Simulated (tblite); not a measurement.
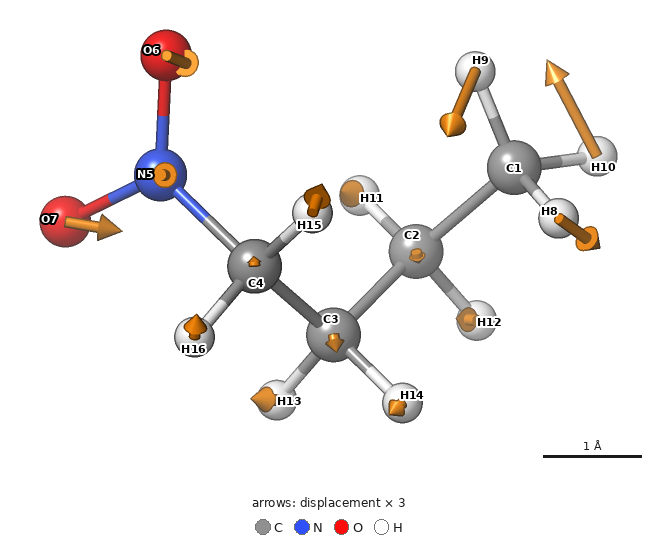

A relaxation of C₄H₉NO₂. The starting structure is drawn; orange arrows show the displacements, magnified 3 times. The two geometries are superimposed by the best rigid fit.

A ball-and-stick model, seen at a tilt.

Theory: GFN2-xTB geometry optimisation, gas phase in tblite 0.8.0. 

Q: Which element moves most?

A: Hydrogen: up to 0.41 Å, against 0.25 Å for oxygen.

Q: What did the optimiser do to the structure, and how much energy did it gain?

A: Over 68 geometry steps the energy falls by 29.3 kcal/mol. The largest move after the best rigid fit is that of H9, 0.41 Å. Largest moves by element: H 0.41 Å, O 0.25 Å, N 0.12 Å, C 0.07 Å. Among the contacts that change: N5–O7 1.390 → 1.207 Å, C1–H10 1.142 → 1.087 Å, N5–O6 1.261 → 1.207 Å, C2–C3 1.490 → 1.530 Å. Among the angles between lasting bonds that change: C4–C3–H13 114.5° → 108.4°, C2–C1–H10 104.2° → 109.9°, H8–C1–H9 114.1° → 108.9°.

Time and hardware: the GFN2-xTB geometry optimisation behind this (16 atoms in its input) took 0.29 s on one thread of Intel Xeon Platinum 8488C, with a peak memory of 0.18 GiB. The host was shared, so the time is rough.
